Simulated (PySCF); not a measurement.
**C₄H₇F: NMR shifts and electronic excitations at several levels of theory**

Aim: compute the NMR shifts and electronic excitations of C₄H₇F (`CC/C=C\F`) at several levels, and see how far they spread and what each costs.

The runs use PySCF 2.14.0, with density-fitted response routines of our own; the level of theory stands in each step. All values are computed, except where a source is named. Atoms are numbered from 0 throughout.

## 1. The molecule as given

12 atoms, charge 0, multiplicity 1; geometry from: GFN2-xTB. The atoms were then displaced at random by about 0.01 Å, so the start is not that level's minimum.

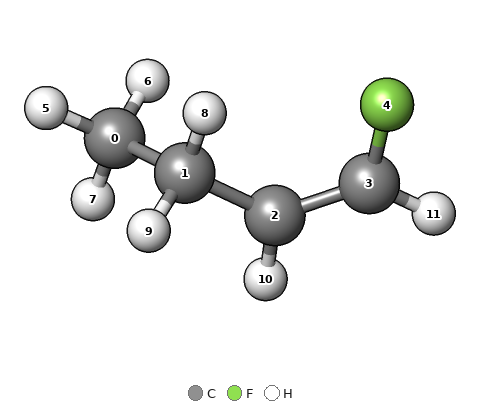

The starting geometry (carbon grey, fluorine green, hydrogen white), atoms numbered.

## 2. Geometry optimisation at PBE0-D3(BJ)/def2-SVP

The job: settings as JSON, then the geometry in Å.

```
{"job": {"xc": "PBE0", "basis": "def2-SVP", "d3": "d3bj", "grid": 1, "shake": 0.01, "kind": "geom"}, "charge": 0, "multiplicity": 1}
C     -1.546460    -0.454850     0.022150
C     -0.448550     0.598030    -0.067720
C      0.813270     0.047240     0.473950
C      1.990210    -0.081770    -0.199340
F      2.070610     0.288140    -1.494130
H     -2.495850    -0.004940    -0.371810
H     -1.306050    -1.312680    -0.567210
H     -1.714900    -0.730480     1.043960
H     -0.297590     0.913770    -1.082640
H     -0.727130     1.482530     0.525790
H      0.812390    -0.285330     1.518580
H      2.889740    -0.487930     0.189410
```

Run with:

```
> OMP_NUM_THREADS=1 python probes_run.py task.json out
```

One launch serves the whole session: the jobs run in the order shown.

The log of the run:

```text
step   0  E = -255.97788573  max force = 0.058877
step   1  E = -255.98268494  max force = 0.013071
step   2  E = -255.98207100  max force = 0.013431
step   3  E = -255.98303458  max force = 0.001911
step   4  E = -255.98295539  max force = 0.002028
step   5  E = -255.98310225  max force = 0.000837
step   6  E = -255.98312525  max force = 0.000183
step   7  E = -255.98313525  max force = 0.000261
optimisation converged
```

Wall time 24 s (1 thread of Arm Neoverse V2, shared host); peak memory 0.43 GiB.

The steps of the relaxation: (the energy doesn't fall at every step)

```
step  energy from step 0 (eV)  largest force component (eV/Å)
   0                   0.0000                          3.0276
   1                  -0.1306                          0.6721
   2                  -0.1139                          0.6907
   3                  -0.1401                          0.0983
   4                  -0.1380                          0.1043
   5                  -0.1419                          0.0430
   6                  -0.1426                          0.0094
   7                  -0.1428                          0.0134
```

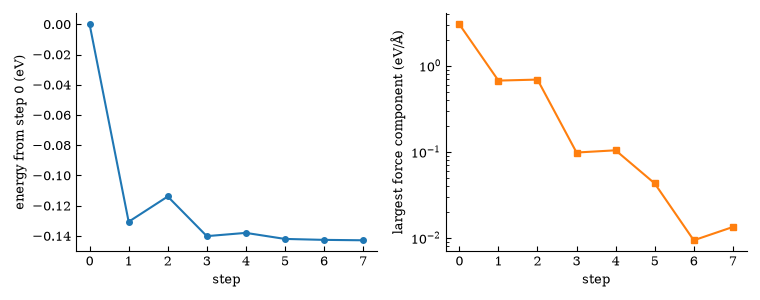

Energy and largest force along the relaxation.

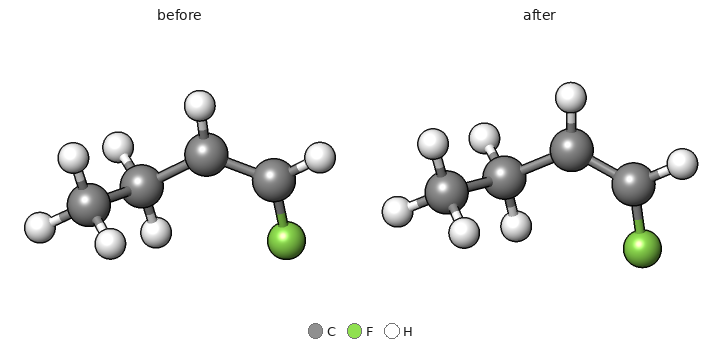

The geometry before (left) and after (right).

Close pairs (by a distance rule), those that changed most:

```
  bond  before (Å)  after (Å)  change (Å)
C3–H11       1.061      1.094      +0.033
 C0–H6       1.068      1.101      +0.032
 C2–C3       1.362      1.330      -0.032
 C0–H7       1.072      1.102      +0.030
 C1–H8       1.074      1.101      +0.027
 C0–H5       1.122      1.101      -0.021
 C1–C2       1.480      1.496      +0.016
 C3–F4       1.349      1.335      -0.014
```

The end geometry stands in the next job.

```
                         at the end point                 value
  point group (found at 0.08 Å tolerance)                    C1
rotational constants (GHz, main isotopes)  11.529, 2.744, 2.490
                        dipole moment (D)                  1.24
```

## 3. NMR shieldings: PBE0/6-31G*

The job: settings as JSON, then the geometry in Å.

```
{"job": {"kind": "nmr", "xc": "PBE0", "basis": "6-31G*", "pop": true}, "charge": 0, "multiplicity": 1}
C     -1.581173    -0.334355     0.128377
C     -0.409202     0.630915    -0.028551
C      0.890044     0.052814     0.434592
C      1.924734    -0.240524    -0.347674
F      1.917332    -0.022542    -1.664859
H     -2.522917     0.128180    -0.204415
H     -1.422002    -1.247015    -0.465785
H     -1.712003    -0.640941     1.178355
H     -0.312856     0.939748    -1.080453
H     -0.617241     1.548954     0.548787
H      1.011716    -0.175346     1.498400
H      2.867988    -0.672951    -0.002157
```

Level: GIAO PBE0/6-31G* NMR shielding, non-relativistic, gas phase.

The log of the run:

```text
coarse grid: 9776 points
cycle   1  E = -256.1331522058  dE =  4.201e-01  |g| = 5.053e-01  |ddm| = 2.960e+00
cycle   2  E = -256.1020577386  dE =  3.109e-02  |g| = 6.497e-01  |ddm| = 9.110e-01
cycle   3  E = -256.1857571134  dE = -8.370e-02  |g| = 7.492e-02  |ddm| = 5.300e-01
cycle   4  E = -256.1870234382  dE = -1.266e-03  |g| = 2.867e-02  |ddm| = 9.065e-02
cycle   5  E = -256.1872017365  dE = -1.783e-04  |g| = 1.002e-02  |ddm| = 3.089e-02
cycle   6  E = -256.1872230403  dE = -2.130e-05  |g| = 2.545e-03  |ddm| = 1.111e-02
cycle   7  E = -256.1872244825  dE = -1.442e-06  |g| = 4.215e-04  |ddm| = 2.317e-03
final grid: 94040 points
cycle   8  E = -256.1573510463  dE = -1.875e-05  |g| = 7.671e-03  |ddm| = 1.717e-02
cycle   9  E = -256.1573440361  dE =  7.010e-06  |g| = 9.853e-03  |ddm| = 1.516e-02
cycle  10  E = -256.1573652981  dE = -2.126e-05  |g| = 1.314e-03  |ddm| = 8.710e-03
cycle  11  E = -256.1573656667  dE = -3.686e-07  |g| = 2.141e-04  |ddm| = 1.335e-03
cycle  12  E = -256.1573656764  dE = -9.769e-09  |g| = 9.149e-05  |ddm| = 2.350e-04
cycle  13  E = -256.1573656782  dE = -1.769e-09  |g| = 1.966e-05  |ddm| = 7.917e-05
cycle  14  E = -256.1573656783  dE = -8.612e-11  |g| = 6.209e-06  |ddm| = 2.267e-05
converged SCF energy = -256.1573656783

GIAO shielding tensors (ppm)
atom      isotropic    diamagn.    paramagn.     s11        s22        s33       span
  0 C      178.101     246.697     -68.596    168.127    173.383    192.793     24.666
  1 C      175.311     245.267     -69.956    160.790    178.599    186.542     25.752
  2 C       86.378     255.737    -169.359    -11.297    110.316    160.115    171.412
  3 C       50.952     247.670    -196.718    -33.953     89.837     96.974    130.927
  4 F      314.121     473.145    -159.024    222.869    284.235    435.258    212.389
  5 H       30.838      29.197       1.641     26.799     28.425     37.290     10.491
  6 H       31.014      29.724       1.290     27.060     29.718     36.265      9.205
  7 H       31.002      29.642       1.360     27.161     29.303     36.542      9.381
  8 H       29.303      30.818      -1.515     24.778     29.328     33.802      9.024
  9 H       30.276      29.597       0.679     25.671     28.794     36.363     10.692
 10 H       27.301      30.029      -2.728     25.639     26.677     29.588      3.949
 11 H       25.470      27.182      -1.712     22.570     26.016     27.825      5.255
```

Run time: 4.9 s. Hardware: 1 thread of Arm Neoverse V2, shared host; peak memory 0.48 GiB.

The references, computed at this level on geometries of the same kind, shield at (ppm): 1H TMS 31.96, 13C TMS 194.1, 19F CFCl3 198.9. Their shielding less the atom's gives the shift. The references are single molecules in the gas phase, so shifts against H2O, NH3, PH3, H3PO4 or CFCl3 are not on the usual liquid scales and can be off by tens of ppm. Atoms listed in one row are averaged.

```
     atoms                     environment  σ (ppm)  δ (ppm)
        C3                       alkene CH     51.0    143.2
        C2                       alkene CH     86.4    107.8
        C1                 allylic sp3 CH2    175.3     18.8
        C0                   methyl carbon    178.1     16.0
       H11        hydrogen on an alkene CH    25.47     6.49
       H10        hydrogen on an alkene CH    27.30     4.66
    H8, H9  hydrogen on an allylic sp3 CH2    29.79     2.17
H5, H6, H7     hydrogen on a methyl carbon    30.95     1.01
        F4                vinylic fluorine    314.1   -115.2
```

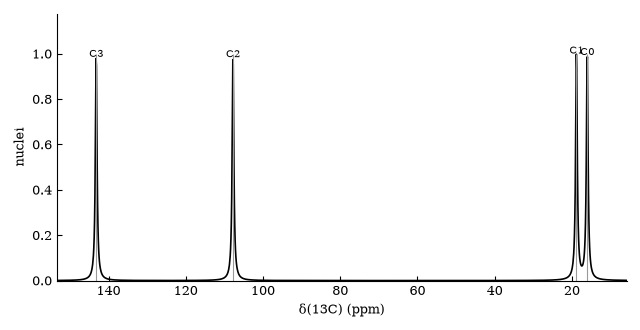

13C lines at the computed shifts, without couplings. Lines are broadened to a width of 0.51 ppm (Lorentzian).

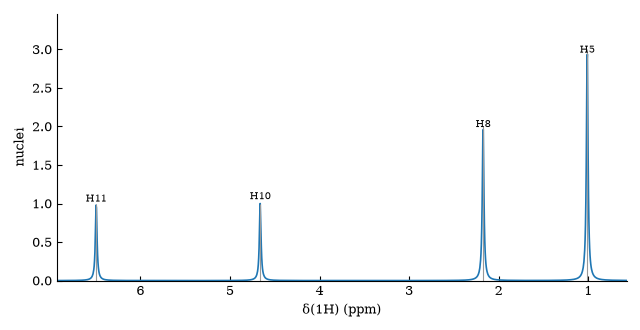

1H lines at the computed shifts, without couplings. Lines are broadened to a width of 0.02 ppm (Lorentzian).

The run also stored atomic charges by several schemes (e):

```
atoms  Mulliken    IAO  Hirshfeld  ESP fit
   C0     -0.52  -0.41      -0.10    -0.40
   C1     -0.37  -0.25      -0.05     0.35
   C2     -0.20  -0.20      -0.07    -0.42
   C3      0.16   0.13       0.03    -0.01
   F4     -0.30  -0.26      -0.08    -0.10
```

ESP fit charges:

```
atom  value (e)
  C0      -0.40
  C1       0.35
  C2      -0.42
  C3      -0.01
  F4      -0.10
  H5       0.08
  H6       0.12
  H7       0.10
  H8      -0.01
  H9      -0.02
 H10       0.17
 H11       0.14
```

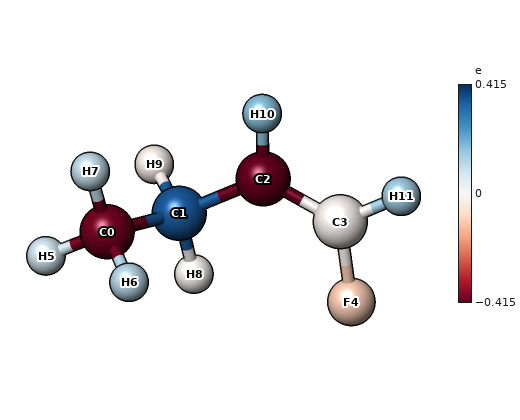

ESP fit charges, as colours on the atoms.

Mayer bond orders: C0–C1 0.99, C1–C2 1.00, C2–C3 1.88, C3–F4 0.95.

## 4. Shielding tensors: PBE0/6-311+G(2d,p)

Same as in step 3 but for these lines:

```diff
@@ -1,2 +1,2 @@
-{"job": {"kind": "nmr", "xc": "PBE0", "basis": "6-31G*", "pop": true}, "charge": 0, "multiplicity": 1}
+{"job": {"kind": "nmr", "xc": "PBE0", "basis": "6-311+G(2d,p)", "pop": true}, "charge": 0, "multiplicity": 1}
 C     -1.581173    -0.334355     0.128377
```

Level: GIAO PBE0/6-311+G(2d,p) NMR shielding, non-relativistic, gas phase.

The log of the run:

```text
coarse grid: 9776 points
cycle   1  E = -256.1943785783  dE =  4.211e-01  |g| = 4.912e-01  |ddm| = 2.701e+00
cycle   2  E = -256.1583387345  dE =  3.604e-02  |g| = 6.641e-01  |ddm| = 9.771e-01
cycle   3  E = -256.2425040090  dE = -8.417e-02  |g| = 7.136e-02  |ddm| = 6.131e-01
cycle   4  E = -256.2434619226  dE = -9.579e-04  |g| = 3.396e-02  |ddm| = 8.078e-02
cycle   5  E = -256.2437160953  dE = -2.542e-04  |g| = 1.030e-02  |ddm| = 2.938e-02
cycle   6  E = -256.2437344848  dE = -1.839e-05  |g| = 3.872e-03  |ddm| = 9.121e-03
cycle   7  E = -256.2437376336  dE = -3.149e-06  |g| = 4.012e-04  |ddm| = 3.452e-03
final grid: 94040 points
cycle   8  E = -256.2435863124  dE = -4.654e-05  |g| = 6.569e-03  |ddm| = 6.603e-02
cycle   9  E = -256.2435824215  dE =  3.891e-06  |g| = 7.832e-03  |ddm| = 1.368e-02
cycle  10  E = -256.2435968793  dE = -1.446e-05  |g| = 1.208e-03  |ddm| = 6.790e-03
cycle  11  E = -256.2435971431  dE = -2.638e-07  |g| = 3.141e-04  |ddm| = 1.085e-03
cycle  12  E = -256.2435971633  dE = -2.018e-08  |g| = 8.606e-05  |ddm| = 3.148e-04
cycle  13  E = -256.2435971648  dE = -1.526e-09  |g| = 2.729e-05  |ddm| = 8.339e-05
cycle  14  E = -256.2435971650  dE = -1.477e-10  |g| = 6.801e-06  |ddm| = 2.955e-05
converged SCF energy = -256.2435971650

GIAO shielding tensors (ppm)
atom      isotropic    diamagn.    paramagn.     s11        s22        s33       span
  0 C      170.772     243.989     -73.217    159.134    165.858    187.325     28.190
  1 C      167.211     239.307     -72.096    150.348    169.995    181.288     30.940
  2 C       68.102     253.541    -185.439    -44.474     98.518    150.261    194.734
  3 C       32.831     249.498    -216.667    -60.305     75.507     83.291    143.596
  4 F      309.737     475.589    -165.852    216.729    280.167    432.315    215.586
  5 H       30.347      28.660       1.688     26.287     27.780     36.976     10.689
  6 H       30.712      29.992       0.720     26.872     29.128     36.135      9.263
  7 H       30.652      29.599       1.053     27.012     28.773     36.171      9.159
  8 H       28.770      29.448      -0.679     24.508     28.609     33.191      8.683
  9 H       29.840      29.178       0.661     25.094     28.316     36.109     11.015
 10 H       26.655      30.078      -3.423     24.754     25.883     29.327      4.574
 11 H       24.860      28.681      -3.821     22.012     24.965     27.604      5.592
```

Run time: 13 s. Hardware: 1 thread of Arm Neoverse V2, shared host; peak memory 0.84 GiB.

In short: δ C3 153.6, C2 118.3, C1 19.2, C0 15.7, H11 6.65, H10 4.86 ppm.

## 5. Nuclear shieldings: PBE0/def2-SVP

Same as in step 4 but for these lines:

```diff
@@ -1,2 +1,2 @@
-{"job": {"kind": "nmr", "xc": "PBE0", "basis": "6-311+G(2d,p)", "pop": true}, "charge": 0, "multiplicity": 1}
+{"job": {"kind": "nmr", "xc": "PBE0", "basis": "def2-SVP", "pop": true}, "charge": 0, "multiplicity": 1}
 C     -1.581173    -0.334355     0.128377
```

Method: GIAO PBE0/def2-SVP NMR shielding, non-relativistic, gas phase.

The log of the run:

```text
coarse grid: 9776 points
cycle   1  E = -255.8923995336  dE =  3.837e-01  |g| = 4.780e-01  |ddm| = 3.346e+00
cycle   2  E = -255.8616919176  dE =  3.071e-02  |g| = 6.235e-01  |ddm| = 9.992e-01
cycle   3  E = -255.9392195706  dE = -7.753e-02  |g| = 6.853e-02  |ddm| = 5.853e-01
cycle   4  E = -255.9402141412  dE = -9.946e-04  |g| = 3.165e-02  |ddm| = 9.418e-02
cycle   5  E = -255.9404379927  dE = -2.239e-04  |g| = 9.294e-03  |ddm| = 3.547e-02
cycle   6  E = -255.9404556730  dE = -1.768e-05  |g| = 2.785e-03  |ddm| = 1.138e-02
cycle   7  E = -255.9404574471  dE = -1.774e-06  |g| = 3.676e-04  |ddm| = 2.670e-03
final grid: 94040 points
cycle   8  E = -255.9765903395  dE = -2.142e-05  |g| = 6.884e-03  |ddm| = 2.261e-02
cycle   9  E = -255.9765849612  dE =  5.378e-06  |g| = 8.618e-03  |ddm| = 1.416e-02
cycle  10  E = -255.9766021161  dE = -1.715e-05  |g| = 1.221e-03  |ddm| = 8.466e-03
cycle  11  E = -255.9766024374  dE = -3.213e-07  |g| = 1.894e-04  |ddm| = 1.361e-03
cycle  12  E = -255.9766024449  dE = -7.457e-09  |g| = 8.147e-05  |ddm| = 2.299e-04
cycle  13  E = -255.9766024463  dE = -1.437e-09  |g| = 1.762e-05  |ddm| = 7.663e-05
cycle  14  E = -255.9766024464  dE = -6.662e-11  |g| = 5.544e-06  |ddm| = 2.285e-05
converged SCF energy = -255.9766024464

GIAO shielding tensors (ppm)
atom      isotropic    diamagn.    paramagn.     s11        s22        s33       span
  0 C      178.129     244.034     -65.904    167.897    173.601    192.889     24.992
  1 C      175.819     245.522     -69.703    160.809    179.132    187.516     26.706
  2 C       81.594     256.808    -175.214    -22.297    105.869    161.211    183.509
  3 C       47.106     248.754    -201.648    -42.003     86.154     97.167    139.170
  4 F      316.528     474.278    -157.750    221.975    285.593    442.014    220.039
  5 H       30.314      28.435       1.879     26.237     27.611     37.095     10.859
  6 H       30.567      30.152       0.415     26.576     29.086     36.038      9.462
  7 H       30.524      29.727       0.797     26.680     28.671     36.222      9.542
  8 H       28.822      31.512      -2.690     24.228     28.749     33.490      9.262
  9 H       29.806      29.517       0.289     24.977     28.113     36.329     11.352
 10 H       26.750      31.923      -5.173     24.999     26.021     29.231      4.232
 11 H       25.119      28.767      -3.647     22.313     25.258     27.787      5.474
```

Wall time 5.9 s (1 thread of Arm Neoverse V2, shared host); peak memory 0.54 GiB.

This run: δ C3 146.6, C2 112.1, C1 17.9, C0 15.6, H11 6.22, H10 4.59 ppm.

## 6. NMR shieldings: PBE0/def2-TZVP

Same as in step 5 but for these lines:

```diff
@@ -1,2 +1,2 @@
-{"job": {"kind": "nmr", "xc": "PBE0", "basis": "def2-SVP", "pop": true}, "charge": 0, "multiplicity": 1}
+{"job": {"kind": "nmr", "xc": "PBE0", "basis": "def2-TZVP", "pop": true}, "charge": 0, "multiplicity": 1}
 C     -1.581173    -0.334355     0.128377
```

Level: GIAO PBE0/def2-TZVP NMR shielding, non-relativistic, gas phase.

The log of the run:

```text
coarse grid: 9776 points
cycle   1  E = -256.2222576373  dE =  4.150e-01  |g| = 5.007e-01  |ddm| = 2.433e+00
cycle   2  E = -256.1864554768  dE =  3.580e-02  |g| = 6.706e-01  |ddm| = 9.321e-01
cycle   3  E = -256.2716122838  dE = -8.516e-02  |g| = 7.364e-02  |ddm| = 5.586e-01
cycle   4  E = -256.2726384310  dE = -1.026e-03  |g| = 3.539e-02  |ddm| = 7.643e-02
cycle   5  E = -256.2729128809  dE = -2.744e-04  |g| = 1.054e-02  |ddm| = 3.117e-02
cycle   6  E = -256.2729324351  dE = -1.955e-05  |g| = 3.784e-03  |ddm| = 1.030e-02
cycle   7  E = -256.2729354346  dE = -3.000e-06  |g| = 4.146e-04  |ddm| = 2.543e-03
final grid: 94040 points
cycle   8  E = -256.2661682079  dE = -5.852e-05  |g| = 6.797e-03  |ddm| = 4.727e-02
cycle   9  E = -256.2661643897  dE =  3.818e-06  |g| = 7.926e-03  |ddm| = 9.819e-03
cycle  10  E = -256.2661791138  dE = -1.472e-05  |g| = 1.215e-03  |ddm| = 5.472e-03
cycle  11  E = -256.2661793729  dE = -2.591e-07  |g| = 3.462e-04  |ddm| = 1.300e-03
cycle  12  E = -256.2661793970  dE = -2.414e-08  |g| = 9.538e-05  |ddm| = 2.960e-04
cycle  13  E = -256.2661793989  dE = -1.912e-09  |g| = 2.725e-05  |ddm| = 8.468e-05
cycle  14  E = -256.2661793991  dE = -1.504e-10  |g| = 7.086e-06  |ddm| = 2.370e-05
converged SCF energy = -256.2661793991

GIAO shielding tensors (ppm)
atom      isotropic    diamagn.    paramagn.     s11        s22        s33       span
  0 C      170.160     244.332     -74.172    158.522    165.018    186.939     28.417
  1 C      166.679     242.214     -75.536    149.984    169.552    180.500     30.517
  2 C       67.700     257.702    -190.002    -45.309     98.370    150.038    195.347
  3 C       31.729     247.508    -215.779    -62.235     75.116     82.307    144.541
  4 F      306.966     472.142    -165.176    210.247    279.027    431.622    221.375
  5 H       30.330      28.957       1.374     26.288     27.791     36.913     10.625
  6 H       30.682      29.670       1.012     26.834     29.136     36.074      9.240
  7 H       30.603      29.566       1.038     26.965     28.743     36.102      9.138
  8 H       28.721      30.511      -1.790     24.448     28.595     33.119      8.672
  9 H       29.818      29.606       0.212     25.068     28.341     36.044     10.976
 10 H       26.572      31.236      -4.664     24.709     25.843     29.165      4.456
 11 H       24.827      28.464      -3.637     22.035     24.908     27.538      5.503
```

It took 15 s on 1 thread of Arm Neoverse V2, shared host; peak memory 0.9 GiB.

This run: δ C3 154.9, C2 119.0, C1 20.0, C0 16.5, H11 6.65, H10 4.91 ppm.

## 7. Shielding tensors: PBE0/cc-pVDZ

Same as in step 6 but for these lines:

```diff
@@ -1,2 +1,2 @@
-{"job": {"kind": "nmr", "xc": "PBE0", "basis": "def2-TZVP", "pop": true}, "charge": 0, "multiplicity": 1}
+{"job": {"kind": "nmr", "xc": "PBE0", "basis": "cc-pVDZ", "pop": true}, "charge": 0, "multiplicity": 1}
 C     -1.581173    -0.334355     0.128377
```

Level: GIAO PBE0/cc-pVDZ NMR shielding, non-relativistic, gas phase.

The log of the run:

```text
coarse grid: 9776 points
cycle   1  E = -256.1223782454  dE =  4.499e-01  |g| = 4.862e-01  |ddm| = 6.047e+00
cycle   2  E = -256.0900107116  dE =  3.237e-02  |g| = 6.361e-01  |ddm| = 1.621e+00
cycle   3  E = -256.1708012788  dE = -8.079e-02  |g| = 7.051e-02  |ddm| = 9.005e-01
cycle   4  E = -256.1718868109  dE = -1.086e-03  |g| = 3.107e-02  |ddm| = 1.503e-01
cycle   5  E = -256.1721005959  dE = -2.138e-04  |g| = 9.387e-03  |ddm| = 5.202e-02
cycle   6  E = -256.1721185477  dE = -1.795e-05  |g| = 2.877e-03  |ddm| = 1.696e-02
cycle   7  E = -256.1721204254  dE = -1.878e-06  |g| = 3.877e-04  |ddm| = 4.257e-03
final grid: 94040 points
cycle   8  E = -256.1778469673  dE = -2.201e-05  |g| = 7.503e-03  |ddm| = 5.118e-02
cycle   9  E = -256.1778406344  dE =  6.333e-06  |g| = 9.394e-03  |ddm| = 2.729e-02
cycle  10  E = -256.1778610477  dE = -2.041e-05  |g| = 1.330e-03  |ddm| = 1.484e-02
cycle  11  E = -256.1778614222  dE = -3.745e-07  |g| = 2.107e-04  |ddm| = 2.144e-03
cycle  12  E = -256.1778614315  dE = -9.237e-09  |g| = 9.015e-05  |ddm| = 4.060e-04
cycle  13  E = -256.1778614332  dE = -1.741e-09  |g| = 1.928e-05  |ddm| = 1.363e-04
cycle  14  E = -256.1778614333  dE = -8.129e-11  |g| = 6.408e-06  |ddm| = 3.513e-05
converged SCF energy = -256.1778614333

GIAO shielding tensors (ppm)
atom      isotropic    diamagn.    paramagn.     s11        s22        s33       span
  0 C      179.716     244.546     -64.830    168.719    174.896    195.533     26.814
  1 C      176.067     245.524     -69.457    160.382    179.769    188.049     27.667
  2 C       83.121     256.118    -172.998    -20.311    109.395    160.278    180.589
  3 C       49.881     249.827    -199.946    -38.087     88.000     99.730    137.817
  4 F      311.777     473.363    -161.586    218.352    284.284    432.695    214.343
  5 H       30.196      28.539       1.657     26.214     27.597     36.776     10.562
  6 H       30.486      30.262       0.224     26.643     28.973     35.842      9.199
  7 H       30.448      29.806       0.642     26.744     28.594     36.004      9.260
  8 H       28.679      31.592      -2.913     24.184     28.709     33.144      8.960
  9 H       29.706      29.682       0.025     25.044     28.059     36.016     10.972
 10 H       26.677      32.031      -5.354     24.936     26.008     29.087      4.151
 11 H       24.900      28.629      -3.729     22.054     25.095     27.551      5.498
```

Run time: 6.3 s. Hardware: 1 thread of Arm Neoverse V2, shared host; peak memory 0.57 GiB.

In short: δ C3 146.9, C2 113.6, C1 20.7, C0 17.0, H11 6.39, H10 4.61 ppm.

[end of part 1 of 2]
